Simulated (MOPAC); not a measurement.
**SnHF3: geometry relaxation (part 1 of 2)**

The run: geometry relaxation of SnHF3, SMILES [F][SnH]([F])[F]. Method and program: MNDO, closed shell (MOPAC 23.2.5).

The atoms were displaced at random from an optimised geometry.

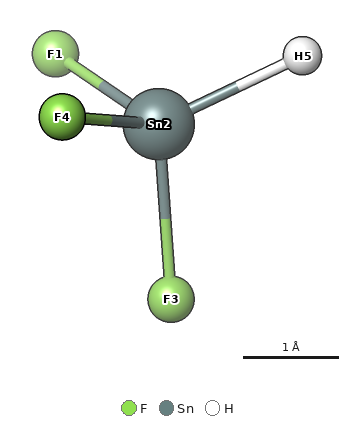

Figure 1. The structure as given in the input (ball-and-stick view, seen at a tilt; atoms are numbered from 1 in the order of the input). Sticks mark near contacts.

## Input file (f3hsn.mop)
```
mndo disp cycles=300 bonds ef gnorm=0.02 gradients aux(precision=6) t=10m threads=1
F3HSn
[F][SnH]([F])[F]
F     -0.315719 +1    -0.553203 +1     1.712117 +1
Sn     0.118946 +1    -0.028086 +1    -0.034619 +1
F     -0.784126 +1     1.620416 +1    -0.294799 +1
F     -0.742463 +1    -1.255547 +1    -1.156378 +1
H      1.771082 +1     0.122009 +1    -0.293967 +1
```

Launch command:
```bash
mopac f3hsn.mop
```

## Log
```
MOPAC v23.2.5
MNDO CALCULATION RESULTS

 *  MNDO       - The MNDO Hamiltonian to be used
 *  EF         - USE EF ROUTINE FOR MINIMUM SEARCH
 *  THREADS=1  - MULTI-THREADING NOT USED
 *  CYCLES=    - DO A MAXIMUM OF 300 STEPS
 *  GNORM      - EXIT WHEN GRADIENT NORM DROPS BELOW 0.020
 *  AUX        - OUTPUT AUXILIARY INFORMATION
 *  GRADIENTS  - ALL GRADIENTS TO BE PRINTED
 *  DISP       - PRINT DISPERSION AND HYDROGEN BOND ENERGIES
 *  BONDS      - FINAL BOND-ORDER MATRIX TO BE PRINTED
mndo disp cycles=300 bonds ef gnorm=0.02 gradients aux(precision=6) t=10m threads=1
 F3HSn
 [F][SnH]([F])[F]
   ATOM   CHEMICAL          X               Y               Z
  NUMBER   SYMBOL      (ANGSTROMS)     (ANGSTROMS)     (ANGSTROMS)

     1       F         -0.31571900  *  -0.55320300  *   1.71211700  *
     2      Sn          0.11894600  *  -0.02808600  *  -0.03461900  *
     3       F         -0.78412600  *   1.62041600  *  -0.29479900  *
     4       F         -0.74246300  *  -1.25554700  *  -1.15637800  *
     5       H          1.77108200  *   0.12200900  *  -0.29396700  *

          CARTESIAN COORDINATES

    NO.       ATOM           X           Y           Z

     1         F         -0.3157     -0.5532      1.7121
     2        Sn          0.1189     -0.0281     -0.0346
     3         F         -0.7841      1.6204     -0.2948
     4         F         -0.7425     -1.2555     -1.1564
     5         H          1.7711      0.1220     -0.2940

           Empirical Formula: H F3 Sn  =     5 atoms

      MOLECULAR POINT GROUP   :   C1

      RHF CALCULATION, NO. OF DOUBLY OCCUPIED LEVELS = 13

          Geometry optimization using EF

          DIAGONAL MATRIX USED AS START HESSIAN
```

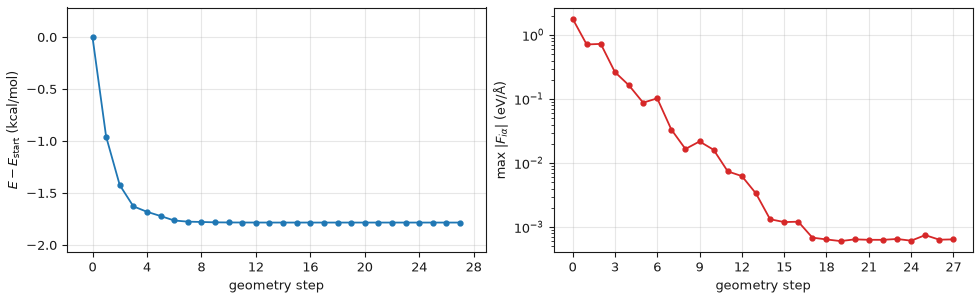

Figure 2. Progress of the relaxation, step by step (steps are counted from 0).

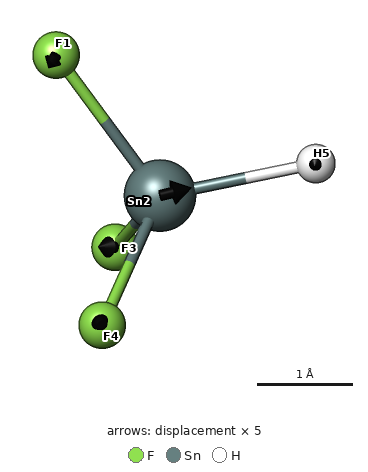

Figure 3. The starting structure with the displacements as black arrows, magnified 5 times (ball-and-stick view, seen at a tilt). The two geometries are laid on each other by the best rigid fit. The atom that moves furthest after the best rigid fit is Sn2 (0.070 Å). Largest moves by element: Sn 0.070 Å, F 0.050 Å, H 0.018 Å. Among the contacts that change: Sn2–H5 1.679 → 1.609 Å, Sn2–F4 1.873 → 1.890 Å, F1–Sn2 1.875 → 1.890 Å, Sn2–F3 1.898 → 1.890 Å. Among the angles that change: F3–Sn2–H5 111.7° → 116.2°, F1–Sn2–F4 105.5° → 102.0°, F1–Sn2–F3 105.1° → 102.0°. The energy falls by 1.78 kcal/mol in 27 geometry steps. Largest force component: 1.8 eV/Å at the start, 0.00064 eV/Å at the end. (Atoms are counted from 1 in the order of the input.)

```
 CYCLE:     1 TIME:   0.000 TIME LEFT: 10.00M  GRAD.:    55.485 HEAT: -102.8250
 CYCLE:     2 TIME:   0.000 TIME LEFT: 10.00M  GRAD.:    27.373 HEAT: -103.7816
 CYCLE:     3 TIME:   0.008 TIME LEFT: 10.00M  GRAD.:    25.094 HEAT: -104.2472
 CYCLE:     4 TIME:   0.000 TIME LEFT: 10.00M  GRAD.:    10.790 HEAT: -104.4520
 CYCLE:     5 TIME:   0.000 TIME LEFT: 10.00M  GRAD.:     6.737 HEAT: -104.5044
 CYCLE:     6 TIME:   0.000 TIME LEFT: 10.00M  GRAD.:     4.436 HEAT: -104.5452
 CYCLE:     7 TIME:   0.000 TIME LEFT: 10.00M  GRAD.:     3.337 HEAT: -104.5881
 CYCLE:     8 TIME:   0.008 TIME LEFT: 10.00M  GRAD.:     1.308 HEAT: -104.5995
 CYCLE:     9 TIME:   0.000 TIME LEFT: 10.00M  GRAD.:     0.940 HEAT: -104.6024
 CYCLE:    10 TIME:   0.000 TIME LEFT: 10.00M  GRAD.:     0.931 HEAT: -104.6060
 CYCLE:    11 TIME:   0.000 TIME LEFT: 10.00M  GRAD.:     0.586 HEAT: -104.6072
 CYCLE:    12 TIME:   0.000 TIME LEFT: 10.00M  GRAD.:     0.357 HEAT: -104.6076
 CYCLE:    13 TIME:   0.000 TIME LEFT: 10.00M  GRAD.:     0.316 HEAT: -104.6078
 CYCLE:    14 TIME:   0.000 TIME LEFT: 10.00M  GRAD.:     0.127 HEAT: -104.6080
 CYCLE:    15 TIME:   0.008 TIME LEFT: 10.00M  GRAD.:     0.063 HEAT: -104.6081
 CYCLE:    16 TIME:   0.000 TIME LEFT: 10.00M  GRAD.:     0.056 HEAT: -104.6081
 CYCLE:    17 TIME:   0.000 TIME LEFT: 10.00M  GRAD.:     0.047 HEAT: -104.6081
 CYCLE:    18 TIME:   0.000 TIME LEFT: 10.00M  GRAD.:     0.027 HEAT: -104.6081
 CYCLE:    19 TIME:   0.000 TIME LEFT: 10.00M  GRAD.:     0.026 HEAT: -104.6081
 CYCLE:    20 TIME:   0.000 TIME LEFT: 10.00M  GRAD.:     0.028 HEAT: -104.6081
 CYCLE:    21 TIME:   0.008 TIME LEFT: 10.00M  GRAD.:     0.026 HEAT: -104.6081
 CYCLE:    22 TIME:   0.000 TIME LEFT: 10.00M  GRAD.:     0.026 HEAT: -104.6081
 CYCLE:    23 TIME:   0.000 TIME LEFT: 10.00M  GRAD.:     0.027 HEAT: -104.6081
 CYCLE:    24 TIME:   0.000 TIME LEFT: 10.00M  GRAD.:     0.027 HEAT: -104.6081
 CYCLE:    25 TIME:   0.000 TIME LEFT: 10.00M  GRAD.:     0.026 HEAT: -104.6081
 CYCLE:    26 TIME:   0.000 TIME LEFT: 10.00M  GRAD.:     0.030 HEAT: -104.6081
 CYCLE:    27 TIME:   0.000 TIME LEFT: 10.00M  GRAD.:     0.026 HEAT: -104.6081
 CYCLE:    28 TIME:   0.008 TIME LEFT: 10.00M  GRAD.:     0.027 HEAT: -104.6081

 HEAT OF FORMATION IS ESSENTIALLY STATIONARY

 -------------------------------------------------------------------------------
 mndo disp cycles=300 bonds ef gnorm=0.02 gradients aux(precision=6) t=10m threads=1
 F3HSn
 [F][SnH]([F])[F]

     GEOMETRY OPTIMISED USING EIGENVECTOR FOLLOWING (EF).
     SCF FIELD WAS ACHIEVED

                              MNDO CALCULATION

          FINAL HEAT OF FORMATION =       -104.60811 KCAL/MOL =    -437.68034 KJ/MOL

          TOTAL ENERGY            =     -35666.95713 KCAL/MOL = ELECTRONIC ENERGY + CORE-CORE REPULSION
          ENERGY OF ATOMS         =      35562.34901 KCAL/MOL
                              SUM =       -104.60811 KCAL/MOL
          DISPERSION ENERGY       =          0.00000 KCAL/MOL
                              SUM =       -104.60811 KCAL/MOL = FINAL HEAT OF FORMATION

          TOTAL ENERGY            =      -1546.66565 EV
          ELECTRONIC ENERGY       =      -2929.58313 EV
          CORE-CORE REPULSION     =       1382.91748 EV
          COSMO AREA              =        103.47 SQUARE ANGSTROMS
          COSMO VOLUME            =         90.92 CUBIC ANGSTROMS

          GRADIENT NORM           =          0.02678          =       0.01198 PER ATOM
          IONIZATION POTENTIAL    =         13.835640 EV
          HOMO LUMO ENERGIES (EV) =        -13.836 -2.999
          NO. OF FILLED LEVELS    =         13
          MOLECULAR WEIGHT        =        176.6931         POINT GROUP:  C3v

          MOLECULAR DIMENSIONS (Angstroms)

            Atom       Atom       Distance
            H     5    F     3     2.97427
            F     1    F     4     2.93811
            F     3    F     4     2.08972

          SCF CALCULATIONS        =         31

          WALL-CLOCK TIME         =      0.047 SECONDS
          COMPUTATION TIME        =      0.048 SECONDS

       FINAL  POINT  AND  DERIVATIVES

   PARAMETER     ATOM    TYPE            VALUE        GRADIENT
      1          1  F    CARTESIAN X    -0.360406     -0.012099  KCAL/ANGSTROM
      2          1  F    CARTESIAN Y    -0.548674     -0.004859  KCAL/ANGSTROM
      3          1  F    CARTESIAN Z     1.693767     -0.002457  KCAL/ANGSTROM
      4          2 Sn    CARTESIAN X     0.168016      0.000681  KCAL/ANGSTROM
      5          2 Sn    CARTESIAN Y    -0.016542     -0.007571  KCAL/ANGSTROM
      6          2 Sn    CARTESIAN Z    -0.041376      0.004951  KCAL/ANGSTROM
      7          3  F    CARTESIAN X    -0.821636      0.014856  KCAL/ANGSTROM
      8          3  F    CARTESIAN Y     1.575775      0.006265  KCAL/ANGSTROM
      9          3  F    CARTESIAN Z    -0.282309      0.003246  KCAL/ANGSTROM
     10          4  F    CARTESIAN X    -0.778644     -0.004014  KCAL/ANGSTROM
     11          4  F    CARTESIAN Y    -1.235984      0.009519  KCAL/ANGSTROM
     12          4  F    CARTESIAN Z    -1.132041     -0.008039  KCAL/ANGSTROM
     13          5  H    CARTESIAN X     1.752534      0.000576  KCAL/ANGSTROM
     14          5  H    CARTESIAN Y     0.085951     -0.003355  KCAL/ANGSTROM
     15          5  H    CARTESIAN Z    -0.300860      0.002300  KCAL/ANGSTROM

   ATOM   CHEMICAL          X               Y               Z
  NUMBER   SYMBOL      (ANGSTROMS)     (ANGSTROMS)     (ANGSTROMS)

     1       F         -0.36040564  *  -0.54867354  *   1.69376658  *
     2      Sn          0.16801590  *  -0.01654185  *  -0.04137608  *
     3       F         -0.82163551  *   1.57577485  *  -0.28230911  *
     4       F         -0.77864366  *  -1.23598431  *  -1.13204066  *
     5       H          1.75253422  *   0.08595074  *  -0.30085998  *

                             CARTESIAN COORDINATES

   1    F       -0.360405638    -0.548673540     1.693766581
   2   Sn        0.168015897    -0.016541851    -0.041376082
   3    F       -0.821635506     1.575774851    -0.282309113
   4    F       -0.778643662    -1.235984314    -1.132040662
   5    H        1.752534224     0.085950740    -0.300859977

           Empirical Formula: H F3 Sn  =     5 atoms

      MOLECULAR POINT GROUP   :   C3v

                  EIGENVALUES
 -43.43752 -41.48475 -41.48365 -19.89594 -16.48039 -15.92613 -15.92602 -14.72979
 -14.72965 -14.71782 -14.36516 -14.36506 -13.83564  -2.99908   1.81673   1.81773
   2.28139

              NET ATOMIC CHARGES AND DIPOLE CONTRIBUTIONS

  ATOM NO.   TYPE          CHARGE      No. of ELECS.   s-Pop       p-Pop
    1          F          -0.421870        7.4219     1.88612     5.53575
    2         Sn           1.142037        2.8580     1.26688     1.59109
    3          F          -0.421884        7.4219     1.88611     5.53578
    4          F          -0.421887        7.4219     1.88610     5.53579
    5          H           0.123605        0.8764     0.87640
 DIPOLE           X         Y         Z       TOTAL
 POINT-CHG.     5.935     0.384    -0.972     6.026
 HYBRID        -1.200    -0.078     0.196     1.219
 SUM            4.735     0.306    -0.775     4.808

          ATOMIC ORBITAL ELECTRON POPULATIONS

     Atom    s        px        py        pz
    1  F   1.88612   1.94558   1.93883   1.65134
    2 Sn   1.26688   0.67325   0.45644   0.46140
    3  F   1.88611   1.87056   1.70233   1.96289
    4  F   1.88610   1.87945   1.81207   1.84426
    5  H   0.87640

          BONDING CONTRIBUTION OF EACH M.O.

  0.6335  0.5620  0.5620  1.1174  0.8883  0.6583  0.6582  0.0522  0.0522  0.0627
  0.3809  0.3810  0.7634 -2.3324 -1.4082 -1.4082 -1.6231

            (VALENCIES)   BOND ORDERS

     1  F     (0.890)     2 Sn 0.765     5  H 0.054     3  F 0.036     4  F 0.036

     2 Sn     (3.118)     5  H 0.824     3  F 0.765     4  F 0.765     1  F 0.765

     3  F     (0.890)     2 Sn 0.765     5  H 0.054     4  F 0.036     1  F 0.036

     4  F     (0.890)     2 Sn 0.765     5  H 0.054     3  F 0.036     1  F 0.036

     5  H     (0.985)     2 Sn 0.824     1  F 0.054     3  F 0.054     4  F 0.054

 *                    *
 * JOB ENDED NORMALLY *
 *                    *

 TOTAL JOB TIME:             0.05 SECONDS

 == MOPAC DONE ==
```

## Trajectory as extended XYZ (Å, eV, eV/Å), 28 frames, from step=0 to step=27
```
5
Properties=species:S:1:pos:R:3:forces:R:3 step=0 energy=-4.45891
F    -0.3157   -0.5532    1.7121   -0.3234  -0.1439   0.3899
Sn    0.1189   -0.0281   -0.0346    1.8041   0.8879  -0.3544
F    -0.7841    1.6204   -0.2948   -0.1230  -0.2808   0.0685
F    -0.7425   -1.2555   -1.1564   -0.4248  -0.3183  -0.2338
H     1.7711    0.1220   -0.2940   -0.9329  -0.1450   0.1299
5
Properties=species:S:1:pos:R:3:forces:R:3 step=1 energy=-4.50040
F    -0.3287   -0.5593    1.7298   -0.0235   0.1622  -0.5510
Sn    0.1336   -0.0172   -0.0413    0.7122  -0.2801   0.2452
F    -0.7886    1.6114   -0.2913   -0.1928  -0.0462   0.0181
F    -0.7577   -1.2661   -1.1623    0.0192   0.2485   0.2366
H     1.7545    0.1159   -0.2881   -0.5150  -0.0845   0.0510
5
Properties=species:S:1:pos:R:3:forces:R:3 step=2 energy=-4.52059
F    -0.3408   -0.5564    1.6932   -0.1813  -0.0890   0.3477
Sn    0.1527   -0.0148   -0.0350   -0.1711  -0.1535  -0.7270
F    -0.8024    1.6023   -0.2876   -0.0234  -0.1706   0.0427
F    -0.7735   -1.2645   -1.1462    0.2489   0.4358   0.3737
H     1.7284    0.1090   -0.2825    0.1269  -0.0227  -0.0371
5
Properties=species:S:1:pos:R:3:forces:R:3 step=3 energy=-4.52947
F    -0.3483   -0.5579    1.6993   -0.0325   0.0438  -0.1171
Sn    0.1544   -0.0176   -0.0451   -0.0376   0.1847   0.2643
F    -0.8048    1.5982   -0.2841   -0.0263  -0.1458   0.0110
F    -0.7675   -1.2517   -1.1316   -0.1147  -0.0631  -0.0895
H     1.7263    0.1082   -0.2794    0.2111  -0.0196  -0.0687
5
Properties=species:S:1:pos:R:3:forces:R:3 step=4 energy=-4.53174
F    -0.3483   -0.5574    1.6972   -0.0625   0.0150  -0.0003
Sn    0.1537   -0.0151   -0.0423    0.1635  -0.0902   0.0535
F    -0.8029    1.5918   -0.2848   -0.1516   0.0711  -0.0109
F    -0.7690   -1.2516   -1.1337   -0.0506   0.0256  -0.0051
H     1.7319    0.1066   -0.2874    0.1012  -0.0215  -0.0372
```
